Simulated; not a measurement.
# SrB4 (built on the sites of a database entry of SrIn4): following an unstable mode, part 2 of 3

Aim: this structure of SrB4 (built on the sites of a database entry of SrIn4) is to be tested for unstable modes, and one is followed downhill.

DFT PBEsol, scalar-relativistic, plane waves, PAW.

So far, highest frequency on the path or at a solved wavevector (cm⁻¹): step 2 (phonons on a q mesh) 752. Also lowest frequency on the path (cm⁻¹): step 2 -460.

The structure was built from a prototype and need not be the compound's stable phase.

## Step 6: Relaxation from the frozen mode

Starting from the lowest point found, all atoms and the cell are let go, so that strain and other modes of the same symmetry can join in.

input.yaml reads:

```yaml
crystal:
  lattice:
    - [-1.5728358157, 1.5728358157, 5.2610765084]
    - [1.5728358157, -1.5728358157, 5.2610765084]
    - [1.5728358157, 1.5728358157, -5.2610765084]
  atoms:
    - { symbol: Sr, position: [0.0, 0.0, 0.0] }
    - { symbol: B, position: [0.2490655631, 0.8199311269, 0.56899669] }
    - { symbol: B, position: [0.7509344369, 0.1800688731, 0.43100331] }
    - { symbol: B, position: [0.3347185861, 0.388206849, 0.0549370688] }
    - { symbol: B, position: [0.6652814139, 0.611793151, -0.0549370688] }
kpoints:
  mp_grid: { grid: [16, 16, 16] }
hamiltonian:
  xc: pbesol
scf:
  occupations: { method: methfessel_paxton, width: 0.2 }
output:
  forces: true
  stress: true
  eigenvalues: true
relax:
  adjacent_minimum: "off"
  f_tol: 0.002
  max_steps: 120
  cell: { stress_tol: 0.03 }
```

Command:

```sh
dft run input.yaml --threads 8 --pin off --max-ram 14336MiB --backend cpu --events-out ev --progress --plain --runs-dir out
```

Numbers of over 12 decimals in the logs are rounded to 6 here.

Output:

```text
[...]
Crystal: 5 atoms, lattice volume = 52.060 Å³
Basis set: ecut = 420 eV, 1037 PW (Γ), FFT grids on a1+a3, a2+a3, a3, exchange–correlation on 48×48×80 points (8 copies of the dense FFT grid, shifted against one another)
Bands: 16, of which v1, the nominal top of the filled ones, is band 11 counted from 1 (10 counted from 0)
Symmetry: 2 space group operations
[...]
k-points: 2052 of 4096
[...]
SCF iter   1: F=—  HF=-4102.008945 eV  |F-HF|=—  |Δ(HF+E_count)|=         —  Δρ=6.23e-3  dr2=2.08e-2  ethr=1.77e-3  ⟨swp⟩=7.2  Hψ=223145  notcnv=0
[...]
SCF iter   6: F=-4102.003358 eV  HF=-4102.003358 eV  |F-HF|=1.33e-8  |Δ(HF+E_count)|=   2.30e-8  S|Δr|=    0.00e0  Δρ=6.52e-6  dr2=3.07e-8  ethr=4.55e-10  ⟨swp⟩=7.9  Hψ=194007  notcnv=0
SCF 1 converged in 6 iterations: F = -4102.003358 eV  dr2 = 3.07e-8
[...]
relax step   1: F+E_penalty+E_count = -4102.00335762 eV  Δ(F+E_penalty+E_count) = +0.000e0 eV  max|allowed force component| = 1.276e0 eV/Å  Δτ_max = 0.0000 Å  P = -0.174 GPa  Ω = 52.060 Å³  (6 SCF iters, dr2 threshold 1.00e-7 eV, accepted)
Crystal: 5 atoms, lattice volume = 53.288 Å³
Basis set: ecut = 420 eV, 1049 PW (Γ), FFT grids on a1+a3, a2+a3, a3, exchange–correlation on 48×48×80 points (8 copies of the dense FFT grid, shifted against one another)
[...]
SCF iter   6: F=-4102.373728 eV  HF=-4102.373728 eV  |F-HF|=6.08e-9  |Δ(HF+E_count)|=   2.08e-8  S|Δr|=    0.00e0  Δρ=6.99e-6  dr2=3.07e-8  ethr=2.27e-9  ⟨swp⟩=7.4  Hψ=190500  notcnv=0
SCF 2 converged in 6 iterations: F = -4102.373728 eV  dr2 = 3.07e-8
relax step   2: F+E_penalty+E_count = -4102.37372759 eV  Δ(F+E_penalty+E_count) = -3.704e-1 eV  max|allowed force component| = 7.389e-1 eV/Å  Δτ_max = 0.0799 Å  P = -3.663 GPa  Ω = 53.288 Å³  energy of the carried Pulay correction = -1.254e-3 eV  (6 SCF iters, dr2 threshold 5.00e-7 eV, accepted)
Crystal: 5 atoms, lattice volume = 52.702 Å³
Basis set: ecut = 420 eV, 1039 PW (Γ), FFT grids on a1+a3, a2+a3, a3, exchange–correlation on 48×48×80 points (8 copies of the dense FFT grid, shifted against one another)
[...]
SCF iter   5: F=-4102.526201 eV  HF=-4102.526201 eV  |F-HF|=2.82e-8  |Δ(HF+E_count)|=   1.13e-7  S|Δr|=    0.00e0  Δρ=1.82e-5  dr2=1.98e-7  ethr=2.27e-9  ⟨swp⟩=8.5  Hψ=208391  notcnv=0
SCF 3 converged in 5 iterations: F = -4102.526201 eV  dr2 = 1.98e-7
relax step   3: F+E_penalty+E_count = -4102.52620053 eV  Δ(F+E_penalty+E_count) = -1.525e-1 eV  max|allowed force component| = 3.381e-1 eV/Å  Δτ_max = 0.0721 Å  P = -1.783 GPa  Ω = 52.702 Å³  energy of the carried Pulay correction = -6.594e-4 eV  (5 SCF iters, dr2 threshold 5.00e-7 eV, accepted)
[... from here on, the SCF cycles and remarks between the steps are left out ...]
relax step   4: F+E_penalty+E_count = -4102.56497308 eV  Δ(F+E_penalty+E_count) = -3.877e-2 eV  max|allowed force component| = 1.690e-1 eV/Å  Δτ_max = 0.0469 Å  P = +0.113 GPa  Ω = 52.486 Å³  energy of the carried Pulay correction = -4.384e-4 eV  (5 SCF iters, dr2 threshold 5.00e-7 eV, accepted)
relax step   5: F+E_penalty+E_count = -4102.56979769 eV  Δ(F+E_penalty+E_count) = -4.825e-3 eV  max|allowed force component| = 8.449e-2 eV/Å  Δτ_max = 0.0145 Å  P = +0.598 GPa  Ω = 52.130 Å³  energy of the carried Pulay correction = -7.249e-5 eV  (5 SCF iters, dr2 threshold 5.00e-7 eV, accepted)
relax step   6: F+E_penalty+E_count = -4102.57168917 eV  Δ(F+E_penalty+E_count) = -1.891e-3 eV  max|allowed force component| = 3.317e-2 eV/Å  Δτ_max = 0.0075 Å  P = +0.048 GPa  Ω = 52.395 Å³  energy of the carried Pulay correction = -3.456e-4 eV  (4 SCF iters, dr2 threshold 5.00e-7 eV, accepted)
relax step   7: F+E_penalty+E_count = -4102.57184110 eV  Δ(F+E_penalty+E_count) = -1.519e-4 eV  max|allowed force component| = 2.738e-2 eV/Å  Δτ_max = 0.0082 Å  P = +0.079 GPa  Ω = 52.412 Å³  energy of the carried Pulay correction = -3.630e-4 eV  (4 SCF iters, dr2 threshold 1.23e-7 eV, accepted)
relax step   8: F+E_penalty+E_count = -4102.57289418 eV  Δ(F+E_penalty+E_count) = -1.053e-3 eV  max|allowed force component| = 3.326e-2 eV/Å  Δτ_max = 0.0249 Å  P = -0.043 GPa  Ω = 52.476 Å³  energy of the carried Pulay correction = -4.282e-4 eV  (5 SCF iters, dr2 threshold 5.00e-7 eV, accepted)
relax step   9: F+E_penalty+E_count = -4102.57462895 eV  Δ(F+E_penalty+E_count) = -1.735e-3 eV  max|allowed force component| = 8.098e-2 eV/Å  Δτ_max = 0.0236 Å  P = -0.531 GPa  Ω = 52.699 Å³  energy of the carried Pulay correction = -6.565e-4 eV  (5 SCF iters, dr2 threshold 3.81e-7 eV, accepted)
relax step  10: F+E_penalty+E_count = -4102.56715831 eV  Δ(F+E_penalty+E_count) = +7.471e-3 eV  max|allowed force component| = 6.607e-1 eV/Å  Δτ_max = 0.1999 Å  P = -0.504 GPa  Ω = 53.810 Å³  energy of the carried Pulay correction = -1.778e-3 eV  (6 SCF iters, dr2 threshold 5.00e-7 eV, rejected (line search))
relax step  11: F+E_penalty+E_count = -4102.57960357 eV  Δ(F+E_penalty+E_count) = -4.975e-3 eV  max|allowed force component| = 2.750e-1 eV/Å  Δτ_max = 0.0457 Å  P = +1.589 GPa  Ω = 52.123 Å³  energy of the carried Pulay correction = -6.567e-5 eV  (9 SCF iters, accepted)
relax step  12: F+E_penalty+E_count = -4102.65864423 eV  Δ(F+E_penalty+E_count) = -7.904e-2 eV  max|allowed force component| = 4.869e-1 eV/Å  Δτ_max = 0.0978 Å  P = +2.402 GPa  Ω = 52.317 Å³  energy of the carried Pulay correction = -2.654e-4 eV  (6 SCF iters, dr2 threshold 5.00e-7 eV, accepted)
relax step  13: F+E_penalty+E_count = -4102.53580189 eV  Δ(F+E_penalty+E_count) = +1.228e-1 eV  max|allowed force component| = 1.465e0 eV/Å  Δτ_max = 0.1255 Å  P = +5.692 GPa  Ω = 52.666 Å³  energy of the carried Pulay correction = -6.221e-4 eV  (6 SCF iters, dr2 threshold 5.00e-7 eV, rejected (line search))
relax step  14: F+E_penalty+E_count = -4102.72095710 eV  Δ(F+E_penalty+E_count) = -6.231e-2 eV  max|allowed force component| = 3.204e-1 eV/Å  Δτ_max = 0.0238 Å  P = +1.158 GPa  Ω = 53.095 Å³  energy of the carried Pulay correction = -1.059e-3 eV  (9 SCF iters, accepted)
relax step  15: F+E_penalty+E_count = -4102.76877840 eV  Δ(F+E_penalty+E_count) = -4.782e-2 eV  max|allowed force component| = 2.980e-1 eV/Å  Δτ_max = 0.0530 Å  P = -0.018 GPa  Ω = 53.663 Å³  energy of the carried Pulay correction = -1.631e-3 eV  (5 SCF iters, dr2 threshold 5.00e-7 eV, accepted)
relax step  16: F+E_penalty+E_count = -4102.81180871 eV  Δ(F+E_penalty+E_count) = -4.303e-2 eV  max|allowed force component| = 2.753e-1 eV/Å  Δτ_max = 0.1083 Å  P = -0.609 GPa  Ω = 53.305 Å³  energy of the carried Pulay correction = -1.271e-3 eV  (5 SCF iters, dr2 threshold 5.00e-7 eV, accepted)
relax step  17: F+E_penalty+E_count = -4102.81728180 eV  Δ(F+E_penalty+E_count) = -5.473e-3 eV  max|allowed force component| = 9.279e-2 eV/Å  Δτ_max = 0.0218 Å  P = -0.535 GPa  Ω = 53.469 Å³  energy of the carried Pulay correction = -1.436e-3 eV  (5 SCF iters, dr2 threshold 5.00e-7 eV, accepted)
relax step  18: F+E_penalty+E_count = -4102.81867493 eV  Δ(F+E_penalty+E_count) = -1.393e-3 eV  max|allowed force component| = 3.966e-2 eV/Å  Δτ_max = 0.0149 Å  P = -0.277 GPa  Ω = 53.220 Å³  energy of the carried Pulay correction = -1.185e-3 eV  (5 SCF iters, dr2 threshold 5.00e-7 eV, accepted)
relax step  19: F+E_penalty+E_count = -4102.81976226 eV  Δ(F+E_penalty+E_count) = -1.087e-3 eV  max|allowed force component| = 2.070e-2 eV/Å  Δτ_max = 0.0074 Å  P = +0.238 GPa  Ω = 53.102 Å³  energy of the carried Pulay correction = -1.066e-3 eV  (4 SCF iters, dr2 threshold 5.00e-7 eV, accepted)
relax step  20: F+E_penalty+E_count = -4102.81980232 eV  Δ(F+E_penalty+E_count) = -4.006e-5 eV  max|allowed force component| = 1.537e-3 eV/Å  Δτ_max = 0.0012 Å  P = +0.004 GPa  Ω = 53.178 Å³  energy of the carried Pulay correction = -1.143e-3 eV  (3 SCF iters, dr2 threshold 5.00e-7 eV, accepted)
relax step  21: F+E_penalty+E_count = -4102.82282478 eV  Δ(F+E_penalty+E_count) = -3.022e-3 eV  max|allowed force component| = 2.657e-3 eV/Å  Δτ_max = 0.0000 Å  P = +0.085 GPa  Ω = 53.178 Å³  stress off target by 1.88e-1 GPa  SCF on the basis re-selected at this cell (its energy is not comparable with the rows above)  (5 SCF iters)
relax step  22: F+E_penalty+E_count = -4102.82282024 eV  Δ(F+E_penalty+E_count) = +4.547e-6 eV  max|allowed force component| = 2.428e-3 eV/Å  Δτ_max = 0.0008 Å  P = +0.008 GPa  Ω = 53.197 Å³  energy of the carried Pulay correction = -2.242e-5 eV  (3 SCF iters, dr2 threshold 8.82e-8 eV, accepted)
relax step  23: F+E_penalty+E_count = -4102.82280301 eV  Δ(F+E_penalty+E_count) = +1.723e-5 eV  max|allowed force component| = 5.604e-3 eV/Å  Δτ_max = 0.0010 Å  P = -0.004 GPa  Ω = 53.209 Å³  energy of the carried Pulay correction = -3.535e-5 eV  (4 SCF iters, dr2 threshold 4.43e-9 eV, rejected (line search))
relax step  24: F+E_penalty+E_count = -4102.82281928 eV  Δ(F+E_penalty+E_count) = +9.544e-7 eV  max|allowed force component| = 7.748e-4 eV/Å  Δτ_max = 0.0002 Å  P = +0.003 GPa  Ω = 53.201 Å³  energy of the carried Pulay correction = -2.640e-5 eV  (6 SCF iters, accepted)
[...]
SCF iter   4: F=-4102.822845 eV  HF=-4102.822845 eV  |F-HF|=9.09e-13  |Δ(HF+E_count)|=  6.00e-11  S|Δr|=    0.00e0  Δρ=9.71e-8  dr2=1.63e-12  ethr=1.00e-12  ⟨swp⟩=8.0  Hψ=231786  notcnv=0
SCF 25 converged in 4 iterations: F = -4102.822845 eV  dr2 = 1.63e-12
relax step  25: F+E_penalty+E_count = -4102.82284485 eV  Δ(F+E_penalty+E_count) = -2.557e-5 eV  max|allowed force component| = 7.639e-4 eV/Å  Δτ_max = 0.0000 Å  P = +0.002 GPa  Ω = 53.201 Å³  stress off target by 1.90e-2 GPa  SCF on the basis re-selected at this cell (its energy is not comparable with the rows above)  (4 SCF iters)
[...]
SCF converged after 4 iterations
[...]
Free energy (F): -4102.822845 eV
[...]
Internal energy: -4102.822664 eV  (E = F + TS)
E sigma→0 (E₀):  -4102.822800 eV
Entropy (-TS):   -0.000181 eV (-0.036 meV/atom)
Fermi energy:    11.120861 eV
[...]
--- Forces (eV/Å), atoms counted from 1 ---
  atom   1  Sr     0.00000000     0.00000000     0.00000000
  atom   2  B     -0.00043570     0.00037089    -0.00000378
  atom   3  B      0.00043570    -0.00037089     0.00000378
  atom   4  B      0.00061103     0.00076393     0.00030230
  atom   5  B     -0.00061103    -0.00076393    -0.00030230
  max |Σ_I F_I| component: 0.00e0 eV/Å
--- Stress (GPa, compression-positive) ---
        0.001762      -0.000742      -0.011225
       -0.000742      -0.000376      -0.011005
       -0.011225      -0.011005       0.005932
  P = ⅓ Tr σ = 0.0024 GPa (0.024 kbar)
--- Band table (eV; the first three rows and the last of 2052) ---
  k-point 0: bands = [... 7 lower, 6.3038, 7.8832, 8.0247, 9.0838, 11.6315, 15.0870, 15.3532, 16.1551, ... 1 higher]
  k-point 1: bands = [... 7 lower, 5.6871, 8.0503, 8.7018, 9.2717, 11.6813, 14.7931, 15.4694, 15.5944, ... 1 higher]
  k-point 2: bands = [... 7 lower, 5.0555, 8.4780, 9.5337, 9.6576, 11.9701, 14.3681, 15.3756, 15.4608, ... 1 higher]
  k-point 2051: bands = [... 7 lower, 6.4348, 7.8451, 8.6254, 10.7377, 11.2035, 12.7274, 14.2666, 15.0182, ... 1 higher]
--- Relaxed structure (23 steps of the walk, 20 accepted, 2 SCFs on fresh bases) ---
  F+E_penalty+E_count = -4102.82284485 eV   max|allowed force component| = 7.639e-4 eV/Å   (the final SCF, on the basis selected at the relaxed cell)
  cell:  # Å, volume = 53.2005 Å³
    - [-1.487306, 1.759946, 5.175031]
    - [1.759940, -1.487316, 5.175032]
    - [1.448737, 1.448747, -5.093526]
  atoms:
    - { symbol: Sr, position: [0.0, 0.0, 0.0] }
    - { symbol: B, position: [0.185268, 0.814746, 0.500011] }
    - { symbol: B, position: [0.814732, 0.185254, 0.499989] }
    - { symbol: B, position: [0.391424, 0.391430, 0.156224] }
    - { symbol: B, position: [0.608576, 0.608570, -0.156224] }
```

Elapsed: 6.3 min, on 8 threads of Arm Neoverse V1, shared host; peak memory 2.2 GiB; 49 min of CPU time.

Relaxation path (22 of 25):

```tsv
step	energy less that of the first step (eV)	largest force component (eV/Å)	pressure (GPa)	volume (Å³)
1	0.0000	1.2764	-0.17	52.06
2	-0.3704	0.7389	-3.66	53.29
3	-0.5228	0.3381	-1.78	52.70
4	-0.5616	0.1690	0.11	52.49
6	-0.5683	0.0332	0.05	52.40
7	-0.5685	0.0274	0.08	52.41
8	-0.5695	0.0333	-0.04	52.48
9	-0.5713	0.0810	-0.53	52.70
10	-0.5638	0.6607	-0.50	53.81
11	-0.5762	0.2750	1.59	52.12
12	-0.6553	0.4869	2.40	52.32
14	-0.7176	0.3204	1.16	53.10
15	-0.7654	0.2980	-0.02	53.66
16	-0.8085	0.2753	-0.61	53.31
17	-0.8139	0.0928	-0.54	53.47
18	-0.8153	0.0397	-0.28	53.22
19	-0.8164	0.0207	0.24	53.10
20	-0.8164	0.0015	0.00	53.18
22	-0.8195	0.0024	0.01	53.20
23	-0.8194	0.0056	0.00	53.21
24	-0.8195	0.0008	0.00	53.20
25*	-0.8195	0.0008	0.00	53.20
```

Relaxation steps marked * repeat the geometry before them on a plane-wave basis chosen anew for their cell, so energy and pressure can jump there. Other such steps can lie between the rows shown. Relaxation steps 10, 13, 23 were tried and not accepted.

The run keeps the 2 symmetry operations that it works with, so distortions that break them were not tested.

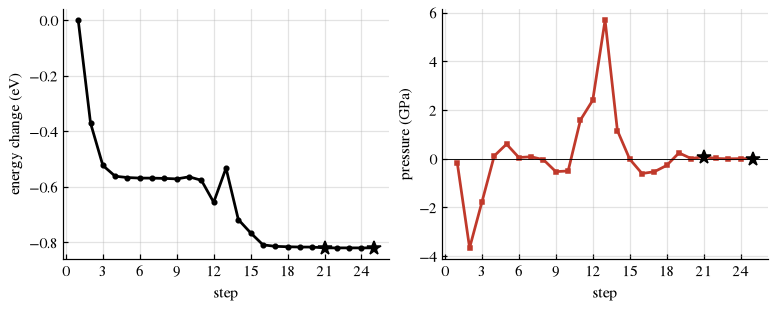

Energy and pressure along the relaxation. Stars mark steps on a basis chosen anew.

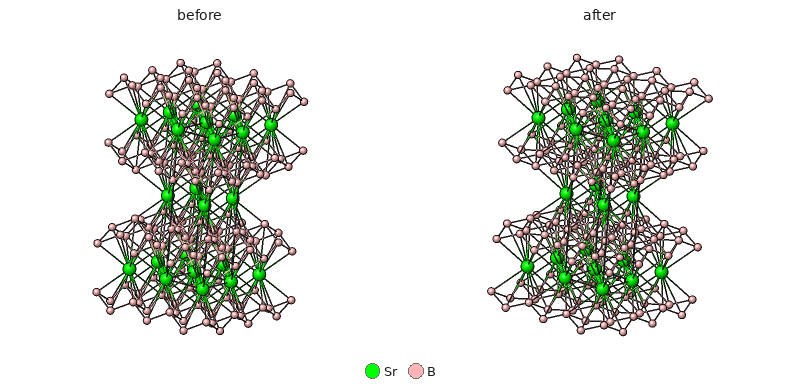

The structure before and after the relaxation, drawn at the same scale.

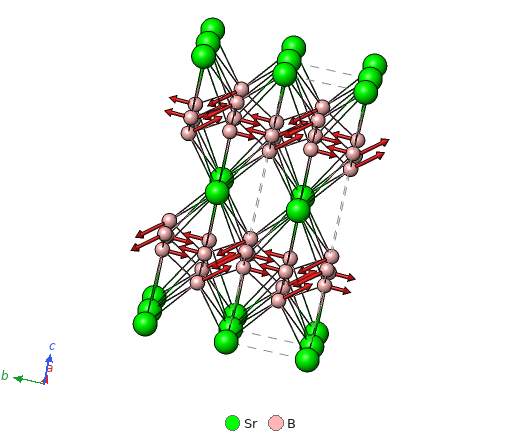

Displacements in the relaxation, exaggerated, measured against the changing cell; the longest in the cell stands for 0.32 Å. 2×2×1 conventional cells are drawn. Some periodic images of atoms are drawn too.

```tsv
cell as run	before	after	change
a (Å)	5.712	5.665	-0.8 %
b (Å)	5.712	5.665	-0.8 %
c (Å)	5.712	5.490	-3.9 %
α (°)	148.03	146.60	-1.0 %
β (°)	148.03	146.60	-1.0 %
γ (°)	45.84	47.82	+4.3 %
volume (Å³/atom)	10.41	10.64	+2.2 %
```

The atoms that moved most (Å, as changes of fractional coordinates times the final cell):

```tsv
atom	dx	dy	dz	length
B4	0.068	0.242	-0.206	0.325
B5	-0.068	-0.242	0.206	0.325
B2	-0.014	-0.205	-0.006	0.205
B3	0.014	0.205	0.006	0.205
```

The relaxed structure:

```cif
data_structure
_symmetry_space_group_name_H-M 'P 1'
_symmetry_Int_Tables_number 1
_cell_length_a 5.6648
_cell_length_b 5.6648
_cell_length_c 5.4901
_cell_angle_alpha 146.599
_cell_angle_beta 146.599
_cell_angle_gamma 47.824
_cell_volume 53.20
loop_
_atom_site_label
_atom_site_type_symbol
_atom_site_fract_x
_atom_site_fract_y
_atom_site_fract_z
_atom_site_occupancy
Sr1 Sr 0.00000 0.00000 0.00000 1
B2 B 0.18527 0.81475 0.50001 1
B3 B 0.81473 0.18525 0.49999 1
B4 B 0.39142 0.39143 0.15622 1
B5 B 0.60858 0.60857 0.84378 1
```

This step gave:

- pressure: 0.002439 GPa
- volume per atom: 10.64 Å³

The distorted start has space group P-1; the relaxation ends in C2/m.

## Step 7: The new phase in its own primitive cell

The relaxed structure is symmetrised, reduced to its primitive cell and relaxed tightly, as its phonons need.

input.yaml reads:

```yaml
crystal:
  lattice:
    - [2.2430921516, -2.2961550776, 0.0]
    - [2.2430921516, 2.2961550776, 0.0]
    - [-1.8623986626, 0.0, 5.1646093327]
  atoms:
    - { symbol: Sr, position: [0.0, 0.0, 0.0] }
    - { symbol: B, position: [0.814739214, 0.185260786, 0.5] }
    - { symbol: B, position: [0.185260786, 0.814739214, 0.5] }
    - { symbol: B, position: [0.3914270754, 0.3914270754, 0.6266305288] }
    - { symbol: B, position: [0.6085729246, 0.6085729246, 0.3733694712] }
kpoints:
  mp_grid: { grid: [12, 12, 8] }
hamiltonian:
  xc: pbesol
scf:
  occupations: { method: methfessel_paxton, width: 0.2 }
output:
  forces: true
  stress: true
  eigenvalues: true
relax:
  adjacent_minimum: "off"
  f_tol: 0.001
  max_steps: 60
  cell: { stress_tol: 0.01 }
```

Output:

```text
[...]
Crystal: 5 atoms, lattice volume = 53.201 Å³
Basis set: ecut = 420 eV, 1061 PW (Γ), exchange–correlation on 48×48×80 points (8 copies of the dense FFT grid, shifted against one another)
Bands: 16, of which v1, the nominal top of the filled ones, is band 11 counted from 1 (10 counted from 0)
Symmetry: 4 space group operations
[...]
k-points: 320 of 1152
[...]
cell:  # Å, volume = 53.1992 Å³
    - [2.243666, -2.295704, -0.000975966]
    - [2.243666, 2.295704, -0.000975966]
    - [-1.865122, 0, 5.164984]
  atoms:
    - { symbol: Sr, position: [0, 0, 0] }
    - { symbol: B, position: [0.814802, 0.185198, 0.500000] }
    - { symbol: B, position: [0.185198, 0.814802, 0.500000] }
    - { symbol: B, position: [0.391385, 0.391385, 0.626590] }
    - { symbol: B, position: [0.608615, 0.608615, 0.373410] }
[key lines of the parts left out:]
SCF converged after 7 iterations
Free energy (F): -4102.823950 eV
Fermi energy:    11.118396 eV
P = ⅓ Tr σ = -0.0023 GPa (-0.023 kbar)
```

Run time: 19 s. Hardware: 8 threads; peak memory 0.59 GiB.

Little changed from the start: no atom moved by 0.005 Å and no cell edge by 0.1 %.

Numbers from this step:

* pressure: -0.002288 GPa

The largest force component left is 0.20 meV/Å and the pressure is -0.002 GPa, within the tolerances set. The cell now holds 10.64 Å³/atom.

(Continued in part 3 of 3.)

[Logs are printed without paths, hosts, clocks, repeated set-up lines and the standing remarks that a program may print on its own settings, such as how far it seeks lower states.]

[Hosts, paths, dates, database ids (printed as entryN), source tags and the programs' standing remarks are cut or masked in the printed files.]
